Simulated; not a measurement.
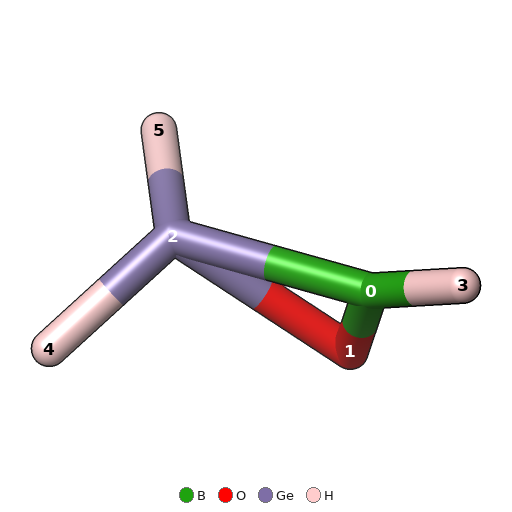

The structure as it stands in the input. Atoms are numbered from 0, in the order of the input.

Input:

```yaml
crystal:
  periodic: [false, false, false]
  atoms:
    - {symbol: B, position_ang: [-0.518277, -1.049475, -0.273493]}
    - {symbol: O, position_ang: [0.613081, -0.992536, 0.356370]}
    - {symbol: Ge, position_ang: [0.028378, 0.870209, -0.018976]}
    - {symbol: H, position_ang: [-1.275373, -1.875261, -0.674207]}
    - {symbol: H, position_ang: [1.206653, 1.462780, -0.810278]}
    - {symbol: H, position_ang: [-0.012362, 1.520284, 1.374386]}
basis:
  gaussian: {orbitals: def2-SVP}
hamiltonian: {xc: {name: r2SCAN}, dispersion: d4}
md: {timestep: 0.5 fs, n_steps: 50, ensemble: nvt_langevin, temperature: 500, initial_velocities: maxwell_boltzmann, friction: 0.01, seed: 352}
```

Command:

```sh
dft run in.yaml --threads 2 --pin off --events-out ev --progress --plain --max-ram 4352MiB
```

What the program printed (its end):

```
mean field -59279.41659528 eV, -2178.4783788448 hartree, gradient 1.7e-5 eV, S^2 0.000000; 1 other end points of the search recorded, 0 dependent functions left out
the calculation of the forces begins
reference -59279.41660421 eV, -2178.4783791729 hartree; 24, 24 occupied and 51, 51 virtual orbitals, 822 factors
md step    50: t =    25.00 fs  T =   352.9 K  F+E_penalty+E_count = -59279.43621116 eV  E_kin = 0.273724 eV  (27 SCF iters)
Total energy: -59279.43622009 eV, -2178.4791000433 hartree
Atom 0 at    -0.610695    -0.996249    -0.063618 Å, force     0.542396    -0.406474    -0.461876 eV/Å
Atom 1 at     0.635100    -1.042108     0.332885 Å, force    -0.538371     0.049430     0.182911 eV/Å
Atom 2 at     0.084706     0.860922    -0.023281 Å, force     0.188541     0.747164    -0.165640 eV/Å
Atom 3 at    -1.473519    -1.754025    -0.411068 Å, force    -0.075681    -0.090235     0.200026 eV/Å
Atom 4 at     1.246796     1.457165    -0.837000 Å, force    -0.078195    -0.264393    -0.311265 eV/Å
Atom 5 at     0.230252     1.647523     1.268813 Å, force    -0.038690    -0.035492     0.555843 eV/Å
Dipole moment:    -0.214784     0.194095    -0.087804 e Å
```

The calculation finished and met its thresholds.

Cost: the run behind this (6 atoms in its input) took 65 s of wall time on 2 threads of AMD EPYC 7B13. The host was shared, and the program was a development build.
